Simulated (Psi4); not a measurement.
# NaI (Sodium Iodide): CCSD(T)/def2-SVP (Cholesky decomposition, core potential, cholesky tolerance 1e-05, sweep point 7)

What is the vertical singlet–triplet gap of NaI (Sodium Iodide) at CCSD(T)/def2-SVP (Cholesky decomposition, core potential, cholesky tolerance 1e-05, sweep point 7)? 

The calculation is run with Psi4 1.11.

2 further runs of the same task are left out: 2 set aside as unsound or not needed.

## 1. The molecule

NaI: 2 atoms, total charge 0, spin state singlet. SMILES: `[Na][I]`. The shape comes from GFN2-xTB, which is rough for such elements, and wasn't checked as a minimum.

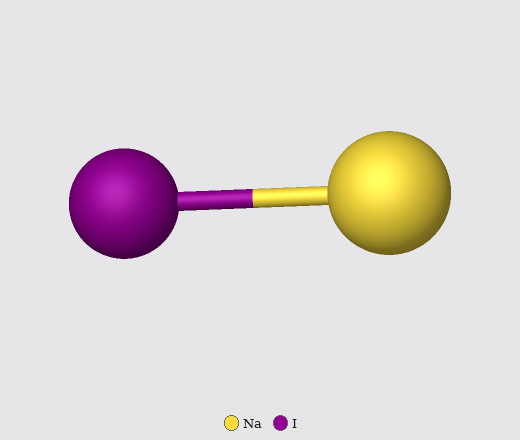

The structure, seen from a chosen angle (sodium yellow, iodine purple).

## 2. A single-point energy at CCSD(T)/def2-SVP (Cholesky decomposition, core potential, cholesky tolerance 1e-05, sweep point 7)

calc.py reads:

```python
import psi4

psi4.set_memory(1600000000)
psi4.set_num_threads(1)
psi4.core.set_output_file('psi4.out', False)

molecule = psi4.geometry("""
0 1
Na     0.000000     0.000000     0.000000
I      0.000000     0.000000     2.803120
symmetry c1
""")

psi4.set_options({
    'basis': 'def2-SVP',
    'reference': 'rhf',
    'puream': True,
    'scf_type': 'cd',
    'num_frozen_docc': 5,
    'cholesky_tolerance': 1e-05,
})

E, wfn = psi4.energy('ccsd(t)', molecule=molecule, return_wfn=True)
print('E =', round(E, 9))
```

Run with:

```bash
$ python calc.py
```

psi4.out, cut to the lines that bear on the results:

```text
[...]
    !!!  WARNING: ECP capability is in beta. Please check occupations closely.  !!!
[...]
  Running in c1 symmetry.
[...]
  Nuclear repulsion =   51.914913715520569
[...]
  Multiplicity = 1
[...]
  Nalpha       = 18
  Nbeta        = 18
[...]
    Number of basis functions: 41
[...]
   @RHF iter   1:  -458.38765936563448   -3.63110e+00   1.11492e-02 ADIIS/DIIS
[...]
   @RHF iter  10:  -458.53161950334999   -1.42109e-12   2.29770e-09 DIIS
[...]
    Orbital Energies [Eh]
    ---------------------
    Doubly Occupied:
       1A    -40.529458     2A     -7.635343     3A     -5.485434
       4A     -5.482860     5A     -5.482860     6A     -2.851299
       7A     -2.179359     8A     -2.178299     9A     -2.178299
      10A     -2.175772    11A     -2.175767    12A     -1.575176
      13A     -1.575176    14A     -1.574286    15A     -0.783161
      16A     -0.314206    17A     -0.294940    18A     -0.294940
[...]
  @RHF Final Energy:  -458.53161950334999
   => Energetics <=
    Nuclear Repulsion Energy =             51.9149137155205693
    One-Electron Energy =                -851.3598010325071073
    Two-Electron Energy =                 340.9132678136365371
    Total Energy =                       -458.5316195033499866
[...]
 Multipole Moments:
 ------------------------------------------------------------------------------------
     Multipole            Electronic (a.u.)      Nuclear  (a.u.)        Total (a.u.)
 ------------------------------------------------------------------------------------
 L = 1.  Multiply by 2.5417464519 to convert [e a0] to [Debye]
 Dipole X            :          0.0000000            0.0000000            0.0000000
 Dipole Y            :          0.0000001            0.0000000            0.0000001
 Dipole Z            :         25.0628588          -29.0206525           -3.9577937
 Magnitude           :                                                    3.9577937
[...]
      * MP2 total energy                      = -458.655365901041819
[...]
      * CCSD total energy                     = -458.662692332814629
[...]
      * CCSD(T) total energy                  = -458.664726927280924
```

The script printed:

```text
E = -458.664726927
```

It took 5.1 s on 1 thread of Intel Xeon 6975P-C (Granite Rapids), shared host; peak memory 0.21 GiB.

## 3. The triplet at the same level

calc.py reads:

```python
import psi4

psi4.set_memory(1600000000)
psi4.set_num_threads(1)
psi4.core.set_output_file('run.log', False)

molecule = psi4.geometry("""
0 3
Na     0.000000     0.000000     0.000000
I      0.000000     0.000000     2.803120
units angstrom
symmetry c1
""")

options = {'basis': 'def2-SVP', 'reference': 'uhf', 'puream': True, 'scf_type': 'cd', 'num_frozen_docc': 5, 'cholesky_tolerance': 1e-05, 'maxiter': 150}
psi4.set_options(options)

e_tot = psi4.energy("ccsd(t)", molecule=molecule)
print(f'ccsd(t) energy: {e_tot:.10f} Eh')
for k, v in sorted(psi4.core.scalar_variables().items()):
    print(f'{k:45s} {v:18.10f}')
```

Run with:

```bash
$ python calc.py
```

run.log, cut to the lines that bear on the results:

```text
[...]
    !!!  WARNING: ECP capability is in beta. Please check occupations closely.  !!!
[...]
  Running in c1 symmetry.
[...]
  Nuclear repulsion =   51.914913715520569
[...]
  Multiplicity = 3
[...]
  Nalpha       = 19
  Nbeta        = 17
[...]
    Number of basis functions: 41
[...]
   @UHF iter   1:  -458.34086888521171   -3.58431e+00   7.59166e-03 DIIS/ADIIS
[...]
   @UHF iter  17:  -458.42322819349403   -3.41061e-13   2.91326e-09 DIIS
[...]
   @S^2 Observed:                2.005953754E+00
[...]
    Orbital Energies [Eh]
    ---------------------
    Alpha Occupied:
       1A    -40.470567     2A     -7.806039     3A     -5.670256
       4A     -5.646500     5A     -5.645017     6A     -2.800996
       7A     -2.360352     8A     -2.354313     9A     -2.353034
      10A     -2.334263    11A     -2.334136    12A     -1.523173
      13A     -1.521190    14A     -1.520907    15A     -0.970306
      16A     -0.498236    17A     -0.458037    18A     -0.440682
      19A     -0.156177
    Alpha Virtual:
      20A      0.060114    21A      0.065566    22A      0.090593
      23A      0.136927    24A      0.319482    25A      0.331920
[...]
  @UHF Final Energy:  -458.42322819349403
   => Energetics <=
    Nuclear Repulsion Energy =             51.9149137155205693
    One-Electron Energy =                -847.8235191415458303
    Two-Electron Energy =                 337.4853772325312207
    Total Energy =                       -458.4232281934940261
  UHF NO Occupations:
  HONO-2 :   17  A 1.9971847
  HONO-1 :   18  A 1.0000000
[...]
 Multipole Moments:
 ------------------------------------------------------------------------------------
     Multipole            Electronic (a.u.)      Nuclear  (a.u.)        Total (a.u.)
 ------------------------------------------------------------------------------------
 L = 1.  Multiply by 2.5417464519 to convert [e a0] to [Debye]
 Dipole X            :         -0.0000028            0.0000000           -0.0000028
 Dipole Y            :         -0.0000002            0.0000000           -0.0000002
 Dipole Z            :         30.6256807          -29.0206525            1.6050282
 Magnitude           :                                                    1.6050282
[...]
      * MP2 total energy                      = -458.525910691971376
[...]
      * CCSD total energy                     = -458.537432063899303
[...]
      * CCSD(T) total energy                     = -458.539003346275024
```

Wall time 7.8 s (1 thread of Intel Xeon 6975P-C (Granite Rapids), shared host); peak memory 0.21 GiB.

## 4. What came out

Level: CCSD(T)/def2-SVP (Cholesky decomposition, core potential, cholesky tolerance 1e-05, sweep point 7), 5 core orbitals frozen.

| quantity | value |
| --- | --- |
| singlet: total energy | -458.66473 Eh |
| singlet: HOMO energy (Hartree–Fock orbitals) | -8.03 eV |
| singlet: LUMO energy (Hartree–Fock orbitals) | -0.45 eV |
| singlet: HOMO–LUMO gap (Hartree–Fock orbitals) | 7.57 eV |
| singlet: correlation energy (5 core orbitals frozen) | -133.1 mEh |
| singlet: (T) correction | -2.03 mEh |
| singlet: T1 diagnostic | 0.005 |
| triplet: total energy | -458.53900 Eh |
| triplet: HOMO energy (Hartree–Fock orbitals) (highest over α and β) | -4.25 eV |
| triplet: LUMO energy (Hartree–Fock orbitals) (lowest over α and β) | -2.52 eV |
| triplet: correlation energy (5 core orbitals frozen) | -115.7 mEh |
| triplet: (T) correction | -1.57 mEh |
| triplet: ⟨S²⟩ of the reference determinant | 2.006 |
| triplet: T1 diagnostic | 0.009 |
| vertical energy of the triplet above the singlet | 3.421 eV |

**Reading.** At this shape the triplet lies 3.42 eV (330 kJ/mol) above the singlet. The triples (singlet) make up 1.5 % of the correlation energy. The triples (triplet) make up 1.4 % of the correlation energy.
